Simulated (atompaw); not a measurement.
**Zn: generating and testing a PAW (atompaw) potential**

Do these settings give a usable potential? It is generated, then checked for scattering, ghosts and hardness.

Program: atompaw 4.2.0.5. Reference atom: LDA (PW92), scalar-relativistic, spherical and spin-unpolarised. All values are calculated.

## (1) The design

The settings as typed:

```json
{"element": "zinc (Zn, Z = 30)", "type": "PAW", "frozen core": "[Ar]", "valence charge": "12", "reference configuration": "3d10 4s1.5 4p0 (charge +0.5)", "partial waves": "4s (bound): rc 2.55 bohr; 4s channel at 3.7 Ry: rc 3.00 bohr; 4p (bound, empty): rc 3.00 bohr; 4p channel at 2.4 Ry: rc 3.00 bohr; 3d (bound): rc 0.75 bohr; 3d channel at 2.5 Ry: rc 0.75 bohr", "local potential": "bessel scheme, radius 2.60 bohr", "core correction": "smooth core density matched at 2.55 bohr", "augmentation charge": "besselshape compensation charge, radius 2.65 bohr; PAW radius 3.00 bohr; waves and projectors: custom rrkj gramschmidtortho"}
```

## (2) The generation run

Input file Zn.input:

```
Zn 30
LDA-PW scalarrelativistic loggrid 1500 logderivrange -3 5 201
4 4 3 0 0 0
4 0 1.5
4 1 0
0 0 0
c
c
c
v
c
c
v
v
2
3.00 2.65 2.60 2.55
y
3.7
n
y
2.4
n
y
2.5
n
custom rrkj gramschmidtortho besselshape
bessel
2.55
3.00
3.00
3.00
0.75
0.75
PWSCFOUT
UPFDX 0.0125d0 UPFXMIN -7.d0 UPFZMESH 30.d0
END
```

The run is started by

```sh
$ atompaw < Zn.input > Zn.log
```

Output in the file Zn (summary file):

```text
 Completed calculations for Zn (AE)

 Exchange-correlation type: LDA, Perdew-Wang correlation

 Radial integration grid is logarithmic 
 r0 =   2.7940573E-04 h =   8.3821719E-03   n =      1500 rmax =   8.0000000E+01

 Scalar relativistic calculation

 AEatom converged in  32 iterations
   nz     =  30.00
   delta  =       1.722602159736E-16

 All Electron Orbital energies:         
  n  l      occupancy      energy
  1  0      2.0000000E+00 -6.9911041E+02
  2  0      2.0000000E+00 -8.5314195E+01
  3  0      2.0000000E+00 -9.7964889E+00
  4  0      1.5000000E+00 -7.4509753E-01
  2  1      6.0000000E+00 -7.4090036E+01
  3  1      6.0000000E+00 -6.4627405E+00
  4  1      0.0000000E+00 -3.2476346E-01
  3  2      1.0000000E+01 -1.1072464E+00

 Total energy
   Total                    :    -3586.34090431544155

 ---
 Completed calculations for Zn (SC)

 Exchange-correlation type: LDA, Perdew-Wang correlation

 Radial integration grid is logarithmic 
 r0 =   2.7940573E-04 h =   8.3821719E-03   n =      1500 rmax =   8.0000000E+01

 Scalar relativistic calculation

 SCatom converged in   4 iterations
   nz     =  30.00
   delta  =       6.330691057245E-16

 Valence Electron Orbital energies:         
  n  l      occupancy      energy
   4  0      1.5000000E+00 -7.4509753E-01
   4  1      0.0000000E+00 -3.2476346E-01
   3  2      1.0000000E+01 -1.1072464E+00

 Total energy
   Total                    :    -3586.34090429279149
   Valence                  :     -238.08260145166389

 PAW parameters: 
       lmax =            2
         rc =    3.0177403361801325     
        irc =         1109
   rc_shape =    2.6611632371611265     
    rc_vloc =    2.6169178065613394     
    rc_core =    2.5519250114913818     
   Vloc: truncated form - Vps(r)=A.sin(qr)/r for r<rc
   Projector type: RRKJ pseudization + Gram-Schmidt ortho.
   Bessel compensation charge shape zeroed at   2.6612E+00

 Number of basis functions     6
 No.   n  nodes  l      Energy         Cp coeff         Occ
  1    4    3    0   -0.7450975E+00  0.1000000E+01  0.1500000E+01
  2  999    4    0    0.3700000E+01  0.4040831E+00  0.0000000E+00
  3    4    2    1   -0.3247635E+00  0.1000000E+01  0.0000000E+00
  4  999    3    1    0.2400000E+01 -0.2694621E+01  0.0000000E+00
  5    3    0    2   -0.1107246E+01  0.1000000E+01  0.1000000E+02
  6  999    1    2    0.2500000E+01  0.2144528E+00  0.0000000E+00

 Eigenvalues of overlap operator (in the basis of projectors):
    1        9.41160224E-03
    2        1.86559434E-02
    3        1.35761429E-01
    4        8.73023665E-01
    5        3.15035188E+00
    6        2.82383253E+01

 Orbital leakage outside PAW augmentation regions
   orb  is_core?  %out_of_sphere
   1 0    T           0.00
   2 0    T           0.00
   3 0    T           0.00
   4 0    F          25.43
   2 1    T           0.00
   3 1    T           0.00
   4 1    F          55.59
   3 2    F           0.60

 Summary of PAW energies
   Total valence energy     :   -238.08420664763187
   Smooth energy            :    132.96584476828568
   One center               :   -371.05005141591755
   Smooth kinetic           :    150.98541048493584
   Vloc energy              :     -7.06097178603729
   Smooth exch-corr         :    -15.47175947053723
   One-center xc            :   -121.84448509371857
```

Wall time 4 s (1 thread of Intel Xeon Platinum 8488C, shared host).

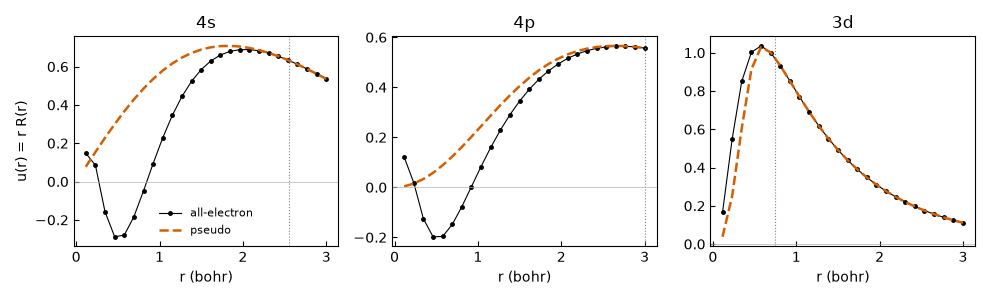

All-electron and pseudo partial waves (4s, 4p, 3d), with the matching radii dotted. The curves join 26 sampled radii, too few to resolve the innermost nodes.

## (3) Logarithmic derivatives

Taken from the files of the generation run. The phase is arctan(r·u′/u) with u = r·R, unwrapped, with energies in Ry. A pole is an energy at which the radial function vanishes at the test radius. The pseudo phase is shifted by a multiple of π to meet the all-electron one at the reference energy. Levels narrower than the energy grid can be missing from the poles. The last column is the largest difference on the grid between −1 and +1 Ry.

| channel | radius (bohr) | reference (Ry) | poles AE | poles PS | window around the reference with phases within 0.05 rad (Ry) | largest difference near zero (rad) |
| --- | --- | --- | --- | --- | --- | --- |
| s | 3.02 | -0.75 | -0.08 | -0.09 | below 1.8 | 0.007 |
| p | 3.02 | -0.32 | 0.79 | 0.78 | below 3.0 | 0.002 |
| d | 3.02 | -1.11 | -1.08, 2.40 | -1.08, 2.40 | below 4.3 | 0.024 |

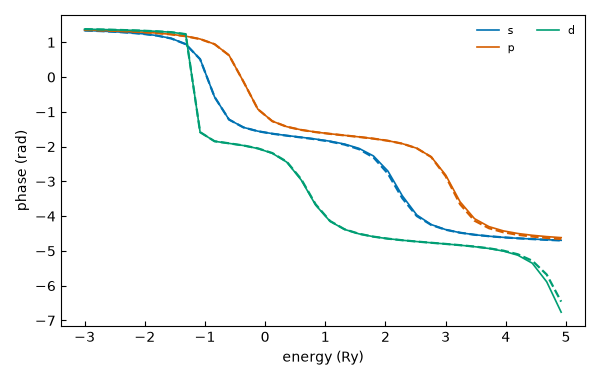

All-electron (solid) and pseudo (dashed) phases against energy.

## (4) Cutoff and ghost test in a Bessel basis

A separate test, outside the generator: the pseudo-atom's Hamiltonian at the reference potential is diagonalised in spherical Bessel functions j_l(qr) that vanish at 20 bohr, with q² up to the cutoff.

All-electron valence levels (Ry): 4s -0.7451, 4p -0.3248, 3d -1.1072. The lowest levels of each channel (Ry) by cutoff; the last column sums, over occupied levels, occupation times the distance from the level at 400 Ry. A positive value at high cutoff is not a bound level.

```csv
cutoff (Ry),s #1,p #1,d #1,f #1,Σ f·Δε (mRy)
8,-0.7450,-0.3247,-0.0377,0.0378,10692.7
18,-0.7451,-0.3248,-0.0416,0.0378,10653.2
35,-0.7451,-0.3248,-0.0473,0.0378,10596.4
55,-0.7451,-0.3248,-0.0769,0.0378,10301.0
90,-0.7451,-0.3248,-0.5938,0.0378,5131.2
140,-0.7451,-0.3248,-1.0634,0.0378,435.1
230,-0.7451,-0.3248,-1.1054,0.0378,15.3
300,-0.7451,-0.3248,-1.1067,0.0378,2.3
400,-0.7451,-0.3248,-1.1070,0.0378,0.0
```

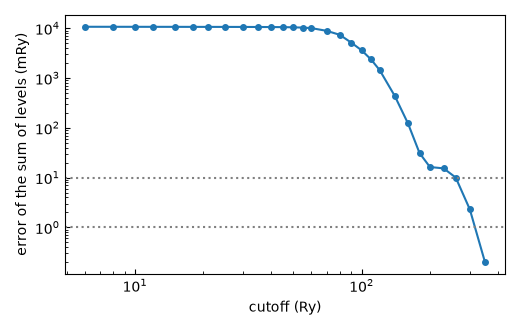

Occupation-weighted error of the valence levels against the cutoff; the dotted lines mark 10 and 1 mRy.

The sum stays within 10 mRy from 300 Ry and within 1 mRy only somewhere over 300 Ry. The sum leaves out empty levels, which can need more. Ghost test: no level below the all-electron spectrum of its channel (s, p, d, f tested).

## (5) Outcome

```
                                                quantity                     value
               cutoffs for 10 and 1 mRy, occupied levels    300 Ry and over 300 Ry
                                            bound ghosts                none found
largest phase difference near zero energy, channels read                 0.024 rad
         lowest eigenvalue of the overlap (Bessel basis)                 0.158 (s)
        share of valence orbitals outside the PAW sphere  4s 25 %, 4p 56 %, 3d 1 %
                                                UPF file                   written
```

What this shows: It counts as very hard, with 300 Ry needed at the looser tolerance. The tighter tolerance needs over 300 Ry, and converged work needs a cutoff nearer that. The slowest occupied level is 3d: taken alone it needs 300 Ry to come within 1 mRy, against 6 Ry or less for 4s. The Bessel-basis test finds no level below the valence levels. Near zero energy the phases of the channels with partial waves agree within 0.024 rad. These are tests on the free atom; a crystal test is still owed.
